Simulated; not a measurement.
**How fast states decay through CsNa2MoO3F3**

Wanted: the relaxed cell of CsNa2MoO3F3, its band edges and its decay constants. It is built by putting Cs for part of the Na in the Na3MoO3F3 structure of space group R3, with the volume rescaled by atomic radii. The parent structure comes from the Materials Project.

Main program and level: unnamed code; PBEsol DFT, plane waves, PAW files, in the first sound run; inputs show where later runs differ.

The structure was built from a prototype and need not be the compound's stable phase.

**1. The structure**

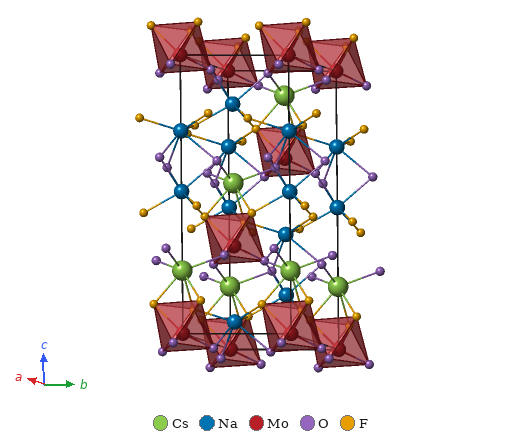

The cell as given, slightly off an axis (caesium green, sodium blue, molybdenum red, oxygen purple, fluorine orange). This picture shows the conventional cell, with its axes. Some periodic images of atoms are drawn too.

As a file:

```cif
data_structure
_symmetry_space_group_name_H-M 'P 1'
_symmetry_Int_Tables_number 1
_cell_length_a 6.1378
_cell_length_b 6.1378
_cell_length_c 6.1378
_cell_angle_alpha 57.293
_cell_angle_beta 57.293
_cell_angle_gamma 57.293
_cell_volume 153.31
loop_
_atom_site_label
_atom_site_type_symbol
_atom_site_fract_x
_atom_site_fract_y
_atom_site_fract_z
_atom_site_occupancy
Cs1 Cs 0.77398 0.77398 0.77398 1
Na2 Na 0.49008 0.49008 0.49008 1
Na3 Na 0.27237 0.27237 0.27237 1
Mo4 Mo 0.99978 0.99978 0.99978 1
O5 O 0.74534 0.09398 0.31132 1
O6 O 0.31132 0.74534 0.09398 1
O7 O 0.09398 0.31132 0.74534 1
F8 F 0.17593 0.87121 0.64021 1
F9 F 0.87121 0.64021 0.17593 1
F10 F 0.64021 0.17593 0.87121 1
```

**2. Cell and atoms at rest**

The substituted atoms don't fit the parent's cell, so cell and atoms relax together. A small smearing keeps the run stable in case the gap closes on the way.

Contents of input.yaml:

```yaml
crystal:
  lattice:
    - [2.9424707773, 1.6988362953, 5.1116106905]
    - [-2.9424707773, 1.6988362953, 5.1116106905]
    - [0.0, -3.3976725907, 5.1116106905]
  atoms:
    - { symbol: Cs, position: [0.77398156, 0.77398156, 0.77398156] }
    - { symbol: Na, position: [0.49007933, 0.49007933, 0.49007933] }
    - { symbol: Na, position: [0.27237405, 0.27237405, 0.27237405] }
    - { symbol: Mo, position: [0.99977675, 0.99977675, 0.99977675] }
    - { symbol: O, position: [0.74534402, 0.09397635, 0.31132043] }
    - { symbol: O, position: [0.31132043, 0.74534402, 0.09397635] }
    - { symbol: O, position: [0.09397635, 0.31132043, 0.74534402] }
    - { symbol: F, position: [0.17593014, 0.87120784, 0.64021018] }
    - { symbol: F, position: [0.87120784, 0.64021018, 0.17593014] }
    - { symbol: F, position: [0.64021018, 0.17593014, 0.87120784] }
kpoints:
  mp_grid: { grid: [4, 4, 4] }
scf:
  occupations: { method: gaussian, width: 0.03 }
hamiltonian:
  xc: pbesol
output:
  forces: true
  stress: true
relax:
  f_tol: 0.02
  max_steps: 60
  cell: {}
```

Command:

```bash
> dft run input.yaml --threads 2 --pin off --max-ram 4096MiB --backend cpu --events-out ev --progress --plain --runs-dir out
```

Numbers of over 12 decimals in the logs are rounded to 6 here.

Log:

```text
Engine: dft, x86_64-unknown-linux-gnu
Pseudopotentials: kind: paw
Pseudopotential: Cs, paw, valence charge 9, recommended cutoff 420 eV (normal), Cs.paw
Pseudopotential: Na, paw, valence charge 9, recommended cutoff 420 eV (normal), Na.paw
Pseudopotential: Mo, paw, valence charge 14, recommended cutoff 420 eV (normal), Mo.paw
Pseudopotential: O, paw, valence charge 6, recommended cutoff 420 eV (normal), O.paw
Pseudopotential: F, paw, valence charge 7, recommended cutoff 420 eV (normal), F.paw
Functional definition: PBEsol
  exchange = pbesol_x
  correlation = pbesol_c
Crystal: 10 atoms, lattice volume = 153.311 Å³
Basis set: ecut = 420 eV, 2993 PW (Γ), exchange–correlation on 90×90×90 points (8 copies of the dense FFT grid, shifted against one another)
Bands: 50, of which v1, the nominal top of the filled ones, is band 40 counted from 1 (39 counted from 0)
Symmetry: 3 space group operations
Space group: R3 (ITA 146), of the structure as read, at distance tolerance 5.4e-5 Å
k-points: 14 of 64 (time reversal used)
Non-local potential: Cs, projectors of the file, l = 0: 3, l = 1: 2, l = 2: 2, l = 3: 2
Non-local potential: Na, projectors of the file, l = 0: 3, l = 1: 2, l = 2: 1
Non-local potential: Mo, projectors of the file, l = 0: 3, l = 1: 2, l = 2: 2, l = 3: 1
Non-local potential: O, projectors of the file, l = 0: 2, l = 1: 2, l = 2: 1
Non-local potential: F, projectors of the file, l = 0: 2, l = 1: 2, l = 2: 1
PAW form: soft (Blöchl's): semilocal exchange-correlation on the pseudo side does not see the compensation charge
PAW frozen core: Cs, regenerated for the run's functional, and the local potential with it (the file was generated under x = pbe(κ = 0.804, μ = 0.219515), c = pbe(β = 0.066725))
PAW frozen core: Na, regenerated for the run's functional, and the local potential with it (the file was generated under x = pbe(κ = 0.804, μ = 0.219515), c = pbe(β = 0.066725))
PAW frozen core: Mo, regenerated for the run's functional, and the local potential with it (the file was generated under x = pbe(κ = 0.804, μ = 0.219515), c = pbe(β = 0.066725))
PAW frozen core: O, regenerated for the run's functional, and the local potential with it (the file was generated under x = pbe(κ = 0.804, μ = 0.219515), c = pbe(β = 0.066725))
PAW frozen core: F, regenerated for the run's functional, and the local potential with it (the file was generated under x = pbe(κ = 0.804, μ = 0.219515), c = pbe(β = 0.066725))
PAW one-centre angular grid: Cs, 194 points (default); XC on 64 Gauss nodes
PAW one-centre angular grid: Na, 110 points (default); XC on 64 Gauss nodes
PAW one-centre angular grid: Mo, 590 points (default); XC on 64 Gauss nodes
PAW one-centre angular grid: O, 110 points (default); XC on 64 Gauss nodes
PAW one-centre angular grid: F, 110 points (default); XC on 64 Gauss nodes
Initial density: superposition of atomic densities (neutral atoms: chi_scale 0, normalization atom), corrected by the library's trained network
Initial wavefunctions: pseudopotential atomic-orbital guess
Functional: x = pbesol(κ = 0.804, μ = 0.123457), c = pbesol(β = 0.046)
SCF iter   1: F=—  HF=-17524.242273 eV  |F-HF|=—  |Δ(HF+E_count)|=         —  Δρ=1.40e-2  dr2=2.51e-1  ethr=1.77e-3  ⟨swp⟩=6.1  Hψ=2660  notcnv=0  defer=1
preconditioner: auto → Resta (q_TF=auto, 2.448 Å⁻¹)  ε∞=3.6  [insulator: Δε(μ)=2.327 eV  Ē_g=15.432 eV  σ=0.030 eV  W_gap=1.00  n_scr=32 (ndim 8)  ℏωp=24.7 eV  f_vac=0.140  D(μ)=0.00/eV (n_scr^D=0)  ε∞_Penn≈3.6]
SCF iter   2: F=—  HF=-17524.212434 eV  |F-HF|=—  |Δ(HF+E_count)|=   2.98e-2  Δρ=8.74e-3  dr2=1.75e-1  ethr=3.14e-4  ⟨swp⟩=2.1  Hψ=1228  notcnv=0  defer=60
SCF iter   3: F=—  HF=-17524.190674 eV  |F-HF|=—  |Δ(HF+E_count)|=   2.18e-2  Δρ=2.51e-3  dr2=1.01e-2  ethr=2.19e-4  ⟨swp⟩=2.9  Hψ=1017  notcnv=0  defer=60
SCF iter   4: F=—  HF=-17524.189467 eV  |F-HF|=—  |Δ(HF+E_count)|=   1.21e-3  Δρ=9.33e-4  dr2=1.38e-3  ethr=1.27e-5  ⟨swp⟩=2.0  Hψ=1022  notcnv=0  defer=60
SCF iter   5: F=—  HF=-17524.189533 eV  |F-HF|=—  |Δ(HF+E_count)|=   6.65e-5  Δρ=3.77e-4  dr2=2.49e-4  ethr=1.72e-6  ⟨swp⟩=2.0  Hψ=923  notcnv=0  defer=60
SCF iter   6: F=—  HF=-17524.189596 eV  |F-HF|=—  |Δ(HF+E_count)|=   6.29e-5  Δρ=9.98e-5  dr2=1.96e-5  ethr=3.11e-7  ⟨swp⟩=2.0  Hψ=968  notcnv=0  defer=60
SCF iter   7: F=—  HF=-17524.189719 eV  |F-HF|=—  |Δ(HF+E_count)|=   1.23e-4  Δρ=1.90e-5  dr2=8.12e-7  ethr=2.45e-8  ⟨swp⟩=2.0  Hψ=1005  notcnv=0  defer=60
SCF iter   8: F=-17524.189720 eV  HF=-17524.189720 eV  |F-HF|=5.74e-8  |Δ(HF+E_count)|=   6.53e-7  Δρ=6.27e-6  dr2=5.99e-8  ethr=1.25e-10  ⟨swp⟩=4.1  Hψ=2393  notcnv=0
SCF 1 converged in 8 iterations: F = -17524.189720 eV  dr2 = 5.99e-8
  greatest PAW one-centre occupation: 0.999 electrons in one spin orbital (limit 2), on the Na atom at site 1 (counted from 0), in its partial waves of l = 0
relax step   1: F+E_penalty+E_count = -17524.18972016 eV  Δ(F+E_penalty+E_count) = +0.000e0 eV  max|allowed force component| = 4.142e0 eV/Å  Δτ_max = 0.0000 Å  P = -0.192 GPa  Ω = 153.311 Å³  (8 SCF iters, dr2 threshold 1.00e-7 eV, accepted)
Crystal: 10 atoms, lattice volume = 158.678 Å³
Basis set: ecut = 420 eV, 3089 PW (Γ), exchange–correlation on 90×90×90 points (8 copies of the dense FFT grid, shifted against one another)
Initial density: handed on by an earlier stage of this run
Initial wavefunctions: those handed on with the density
iter 1 solved again at ethr=3.36e-4 eV; its pass at ethr=3.10e-3 eV (dr2=2.69e-1 eV) is discarded
SCF iter   1: F=—  HF=-17526.475202 eV  |F-HF|=—  |Δ(HF+E_count)|=         —  Δρ=1.84e-2  dr2=2.72e-1  ethr=3.36e-4  ⟨swp⟩=2.0  Hψ=3103  notcnv=0
preconditioner: auto → Resta (q_TF=auto, 2.434 Å⁻¹)  ε∞=3.4  [insulator: Δε(μ)=3.267 eV  Ē_g=15.796 eV  σ=0.030 eV  W_gap=1.00  n_scr=34 (ndim 8)  ℏωp=24.3 eV  f_vac=0.145  D(μ)=0.00/eV (n_scr^D=0)  ε∞_Penn≈3.4]
SCF iter   2: F=—  HF=-17526.405635 eV  |F-HF|=—  |Δ(HF+E_count)|=   6.96e-2  Δρ=8.71e-3  dr2=6.93e-2  ethr=3.36e-4  ⟨swp⟩=2.9  Hψ=1131  notcnv=0
SCF iter   3: F=—  HF=-17526.402323 eV  |F-HF|=—  |Δ(HF+E_count)|=   3.31e-3  Δρ=6.48e-3  dr2=8.01e-2  ethr=8.66e-5  ⟨swp⟩=2.3  Hψ=1262  notcnv=0  defer=53
SCF iter   4: F=—  HF=-17526.389938 eV  |F-HF|=—  |Δ(HF+E_count)|=   1.24e-2  Δρ=1.47e-3  dr2=1.99e-3  ethr=8.66e-5  ⟨swp⟩=2.0  Hψ=981  notcnv=0  defer=53
SCF iter   5: F=—  HF=-17526.389804 eV  |F-HF|=—  |Δ(HF+E_count)|=   1.35e-4  Δρ=4.05e-4  dr2=1.99e-4  ethr=2.49e-6  ⟨swp⟩=2.2  Hψ=979  notcnv=0  defer=53
[...]
[... from here on, the SCF cycles and remarks between the steps are left out ...]
relax step   4: F+E_penalty+E_count = -17526.96621963 eV  Δ(F+E_penalty+E_count) = -1.356e-1 eV  max|allowed force component| = 2.142e-1 eV/Å  Δτ_max = 0.1247 Å  P = -0.140 GPa  Ω = 156.201 Å³  energy of the carried Pulay correction = -8.872e-3 eV  (7 SCF iters, dr2 threshold 1.00e-6 eV, accepted)
relax step   5: F+E_penalty+E_count = -17527.02719916 eV  Δ(F+E_penalty+E_count) = -6.098e-2 eV  max|allowed force component| = 3.947e-1 eV/Å  Δτ_max = 0.1994 Å  P = -0.024 GPa  Ω = 157.603 Å³  energy of the carried Pulay correction = -1.312e-2 eV  (8 SCF iters, dr2 threshold 1.00e-6 eV, accepted)
relax step   6: F+E_penalty+E_count = -17527.04664483 eV  Δ(F+E_penalty+E_count) = -1.945e-2 eV  max|allowed force component| = 6.564e-2 eV/Å  Δτ_max = 0.0388 Å  P = +0.137 GPa  Ω = 156.889 Å³  energy of the carried Pulay correction = -1.096e-2 eV  (7 SCF iters, dr2 threshold 1.00e-6 eV, accepted)
relax step   7: F+E_penalty+E_count = -17527.04985822 eV  Δ(F+E_penalty+E_count) = -3.213e-3 eV  max|allowed force component| = 2.646e-2 eV/Å  Δτ_max = 0.0396 Å  P = -0.122 GPa  Ω = 157.584 Å³  energy of the carried Pulay correction = -1.306e-2 eV  (7 SCF iters, dr2 threshold 2.69e-7 eV, accepted)
relax step   8: F+E_penalty+E_count = -17527.05324847 eV  Δ(F+E_penalty+E_count) = -3.390e-3 eV  max|allowed force component| = 3.625e-2 eV/Å  Δτ_max = 0.0450 Å  P = +0.019 GPa  Ω = 157.128 Å³  energy of the carried Pulay correction = -1.168e-2 eV  (7 SCF iters, dr2 threshold 1.27e-7 eV, accepted)
relax step   9: F+E_penalty+E_count = -17527.05171088 eV  Δ(F+E_penalty+E_count) = +1.538e-3 eV  max|allowed force component| = 1.892e-2 eV/Å  Δτ_max = 0.0368 Å  P = -0.027 GPa  Ω = 157.813 Å³  energy of the carried Pulay correction = -1.375e-2 eV  (7 SCF iters, dr2 threshold 8.22e-8 eV, accepted)
relax step  10: F+E_penalty+E_count = -17527.05242155 eV  Δ(F+E_penalty+E_count) = -7.107e-4 eV  max|allowed force component| = 4.324e-3 eV/Å  Δτ_max = 0.0042 Å  P = -0.003 GPa  Ω = 157.657 Å³  energy of the carried Pulay correction = -1.328e-2 eV  (7 SCF iters, dr2 threshold 4.28e-8 eV, accepted)
relax step  11: F+E_penalty+E_count = -17527.06911667 eV  Δ(F+E_penalty+E_count) = -1.670e-2 eV  max|allowed force component| = 4.646e-3 eV/Å  Δτ_max = 0.0000 Å  P = +0.192 GPa  Ω = 157.657 Å³  stress off target by 2.18e-1 GPa  SCF on the basis re-selected at this cell (its energy is not comparable with the rows above)  (7 SCF iters)
relax step  12: F+E_penalty+E_count = -17527.06682485 eV  Δ(F+E_penalty+E_count) = +2.292e-3 eV  max|allowed force component| = 9.907e-3 eV/Å  Δτ_max = 0.0153 Å  P = -0.024 GPa  Ω = 158.569 Å³  energy of the carried Pulay correction = -2.801e-3 eV  (7 SCF iters, dr2 threshold 1.18e-7 eV, accepted)
iter 1 solved again at ethr=3.18e-7 eV; its pass at ethr=3.10e-3 eV (dr2=2.54e-4 eV) is discarded
SCF iter   1: F=—  HF=-17527.068769 eV  |F-HF|=—  |Δ(HF+E_count)|=         —  Δρ=1.06e-4  dr2=8.19e-7  ethr=3.18e-7  ⟨swp⟩=3.3  Hψ=4580  notcnv=0
preconditioner: auto → Resta (q_TF=auto, 2.434 Å⁻¹)  ε∞=3.3  [insulator: Δε(μ)=3.742 eV  Ē_g=16.015 eV  σ=0.030 eV  W_gap=1.00  n_scr=34 (ndim 8)  ℏωp=24.3 eV  f_vac=0.142  D(μ)=0.00/eV (n_scr^D=0)  ε∞_Penn≈3.3]
SCF iter   2: F=—  HF=-17527.069167 eV  |F-HF|=—  |Δ(HF+E_count)|=   3.98e-4  Δρ=5.25e-5  dr2=2.65e-7  ethr=1.02e-9  ⟨swp⟩=2.3  Hψ=1236  notcnv=0
SCF iter   3: F=—  HF=-17527.069248 eV  |F-HF|=—  |Δ(HF+E_count)|=   8.14e-5  Δρ=2.22e-5  dr2=9.18e-8  ethr=3.32e-10  ⟨swp⟩=2.0  Hψ=1158  notcnv=0
SCF iter   4: F=—  HF=-17527.069264 eV  |F-HF|=—  |Δ(HF+E_count)|=   1.60e-5  Δρ=5.23e-6  dr2=3.18e-8  ethr=1.15e-10  ⟨swp⟩=2.0  Hψ=1169  notcnv=0
SCF iter   5: F=—  HF=-17527.069264 eV  |F-HF|=—  |Δ(HF+E_count)|=   2.97e-7  Δρ=6.85e-7  dr2=7.46e-10  ethr=3.97e-11  ⟨swp⟩=2.2  Hψ=906  notcnv=0
SCF iter   6: F=—  HF=-17527.069264 eV  |F-HF|=—  |Δ(HF+E_count)|=  1.35e-10  Δρ=3.13e-7  dr2=2.23e-10  ethr=1.00e-12  ⟨swp⟩=2.0  Hψ=912  notcnv=0
SCF iter   7: F=-17527.069264 eV  HF=-17527.069264 eV  |F-HF|=2.91e-11  |Δ(HF+E_count)|=   1.83e-9  Δρ=7.53e-8  dr2=1.45e-11  ethr=1.00e-12  ⟨swp⟩=4.0  Hψ=2260  notcnv=0
SCF 13 converged in 7 iterations: F = -17527.069264 eV  dr2 = 1.45e-11
relax step  13: F+E_penalty+E_count = -17527.06926447 eV  Δ(F+E_penalty+E_count) = -2.440e-3 eV  max|allowed force component| = 9.794e-3 eV/Å  Δτ_max = 0.0000 Å  P = -0.010 GPa  Ω = 158.569 Å³  stress off target by 2.12e-2 GPa  SCF on the basis re-selected at this cell (its energy is not comparable with the rows above)  (7 SCF iters)
basis re-selected at this cell: Δ(F+E_penalty+E_count) = -2.440e-3 eV, ΔP = +0.014 GPa vs the last step (what re-selecting the basis moved, of the pressure what is left beyond the Pulay correction that the steps carried, after the strain that the cell walked since its last selection, with what the two solves' SCF thresholds leave and, on support functions, any second-order correction that the steps lacked; it is no m [...]
SCF converged after 7 iterations
Free energy (F): -17527.069264 eV
Harris-Foulkes:  -17527.069264 eV  (|F-HF|=2.91e-11)
Internal energy: -17527.069264 eV  (E = F + TS)
E sigma→0 (E₀):  -17527.069264 eV
Fermi energy:    5.293285 eV
--- Per-component energies (eV) ---
  E_band       = -850.369997
  E_kinetic    = 1965.226065
  E_local      = -7734.756068  (includes V_loc(G=0)·N_el)
  E_nonlocal   = 770.223551
  E_hartree    = 2867.026092
  E_xc         = -886.807036
  E_vxc        = -1038.981843  (∫ρ·V_xc dr)
  E_paw        = -9669.680731  (= ΣΔE_a)
  E_vpaw       = -546.147481  (= ΣTr[D̂ρ^β])
  E_aug_tail   = 0.013489  (compensation charges beyond the density's cutoff)
  E_ewald      = -4839.010665
  E_core_change = 0.696039  (= ΣΔE_core)
  E_smearing   = -0.000000  (= −TS)
  E_closure    = 0.000000  (closes the sum)
  Σ components = -17527.069264   (vs F -17527.069264, Δ=0.00e0)
--- Forces (eV/Å), atoms counted from 1 ---
  atom   1  Cs     0.00000000    -0.00000000     0.00169085
  atom   2  Na     0.00000000    -0.00000000     0.00561921
  atom   3  Na     0.00000000    -0.00000000     0.00680964
  atom   4  Mo    -0.00000000    -0.00000000     0.00979397
  atom   5  O     -0.00316851    -0.00379030    -0.00346586
  atom   6  O      0.00486675    -0.00084886    -0.00346586
  atom   7  O     -0.00169824     0.00463916    -0.00346586
  atom   8  F     -0.00222166    -0.00249238    -0.00450629
  atom   9  F     -0.00104763     0.00317021    -0.00450629
  atom  10  F      0.00326930    -0.00067783    -0.00450629
  max |Σ_I F_I| component: 2.78e-6 eV/Å
--- Stress (GPa, compression-positive) ---
       -0.021235       0.000000      -0.000000
       -0.000000      -0.021235      -0.000000
       -0.000000      -0.000000       0.012666
  P = ⅓ Tr σ = -0.0099 GPa (-0.099 kbar)
--- Relaxed structure (11 steps of the walk, 11 accepted, 2 SCFs on fresh bases) ---
  F+E_penalty+E_count = -17527.06926447 eV   max|allowed force component| = 9.794e-3 eV/Å   (the final SCF, on the basis selected at the relaxed cell)
  cell:  # Å, volume = 158.5690 Å³
    - [2.972509, 1.716179, 5.180616]
    - [-2.972509, 1.716179, 5.180616]
    - [7.594590293270885e-19, -3.432358, 5.180616]
  atoms:
    - { symbol: Cs, position: [0.744372, 0.744372, 0.744372] }
    - { symbol: Na, position: [0.490885, 0.490885, 0.490885] }
    - { symbol: Na, position: [0.281174, 0.281174, 0.281174] }
    - { symbol: Mo, position: [0.997797, 0.997797, 0.997797] }
    - { symbol: O, position: [0.739959, 0.188576, 0.213779] }
    - { symbol: O, position: [0.213779, 0.739959, 0.188576] }
    - { symbol: O, position: [0.188576, 0.213779, 0.739959] }
    - { symbol: F, position: [0.201326, 0.797892, 0.718439] }
    - { symbol: F, position: [0.797892, 0.718439, 0.201326] }
    - { symbol: F, position: [0.718439, 0.201326, 0.797892] }
```

It took 39 s on 2 threads of Intel Xeon 6975P-C (Granite Rapids), shared host; peak memory 0.53 GiB; 74 s of CPU time.

Relaxation path:

```
step  energy less that of the first step (eV)  largest force component (eV/Å)  pressure (GPa)  volume (Å³)
   1                                   0.0000                          4.1416           -0.19       153.31
   2                                  -2.2002                          1.3437           -0.77       158.68
   3                                  -2.6409                          0.3980            0.43       157.74
   4                                  -2.7765                          0.2142           -0.14       156.20
   5                                  -2.8375                          0.3947           -0.02       157.60
   6                                  -2.8569                          0.0656            0.14       156.89
   7                                  -2.8601                          0.0265           -0.12       157.58
   8                                  -2.8635                          0.0363            0.02       157.13
   9                                  -2.8620                          0.0189           -0.03       157.81
  10                                  -2.8627                          0.0043            0.00       157.66
 11*                                  -2.8794                          0.0046            0.19       157.66
  12                                  -2.8771                          0.0099           -0.02       158.57
 13*                                  -2.8795                          0.0098           -0.01       158.57
```

Relaxation steps marked * repeat the geometry before them on a plane-wave basis chosen anew for their cell, so energy and pressure can jump there.

The run keeps the 3 symmetry operations that it works with, so distortions that break them were not tested.

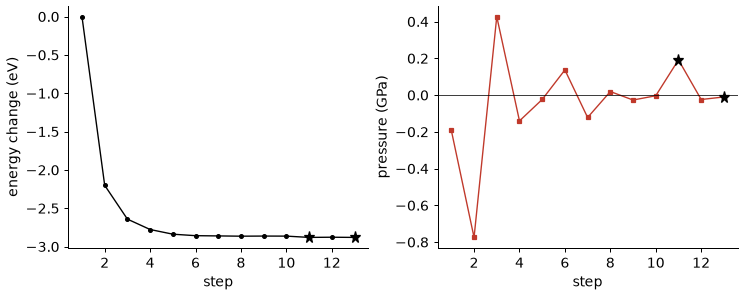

Energy and pressure along the relaxation. Stars mark steps on a basis chosen anew.

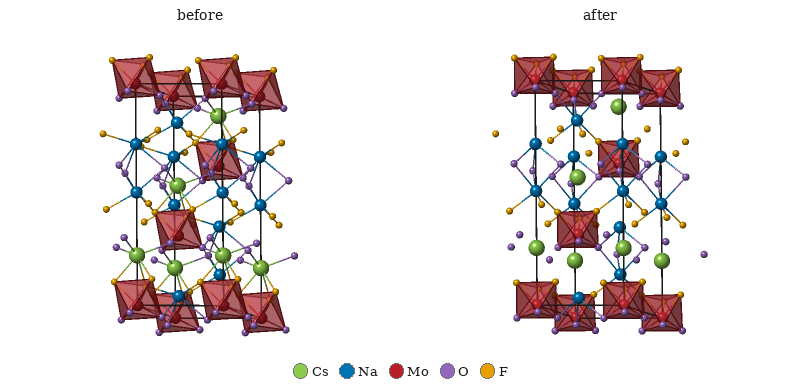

The structure before and after the relaxation, drawn at the same scale. Bonds to atoms that aren't drawn are left out.

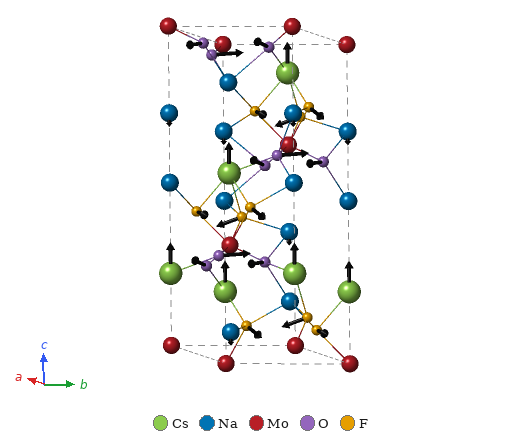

Displacements in the relaxation, exaggerated, measured against the changing cell; the longest in the cell stands for 0.57 Å. Bonds to atoms that aren't drawn are left out. Some periodic images of atoms are drawn too.

```
conventional cell, symmetrised  before   after  change
                         a (Å)   5.885   5.945  +1.0 %
                         b (Å)   5.885   5.945  +1.0 %
                         c (Å)  15.335  15.542  +1.3 %
              volume (Å³/atom)   15.33   15.86  +3.4 %
```

The atoms that moved most (Å, as changes of fractional coordinates times the final cell):

```
atom      dx      dy      dz  length
  O5  -0.297   0.488  -0.043   0.573
  O7   0.571   0.013  -0.043   0.573
  O6  -0.274  -0.501  -0.043   0.573
  F8   0.293  -0.351   0.157   0.484
  F9  -0.450  -0.079   0.157   0.484
 F10   0.157   0.429   0.157   0.484
 Cs1   0.000   0.000  -0.460   0.460
 Na3   0.000   0.000   0.137   0.137
```

Numbers from this step:

| Quantity | Value |
| --- | --- |
| free energy | -17527.0693 eV |
| Fermi energy | 5.293 eV |
| pressure | -0.009935 GPa |

The largest force component on a free atom ends at 0.0098 eV/Å.

(Part 1 of 3 ends here.)

[Logs are printed without paths, hosts, clocks, repeated set-up lines and the standing remarks that a program may print on its own settings, such as how far it seeks lower states.]

[Hosts, paths, dates, database ids (printed as entryN), source tags and the programs' standing remarks are cut or masked in the printed files.]
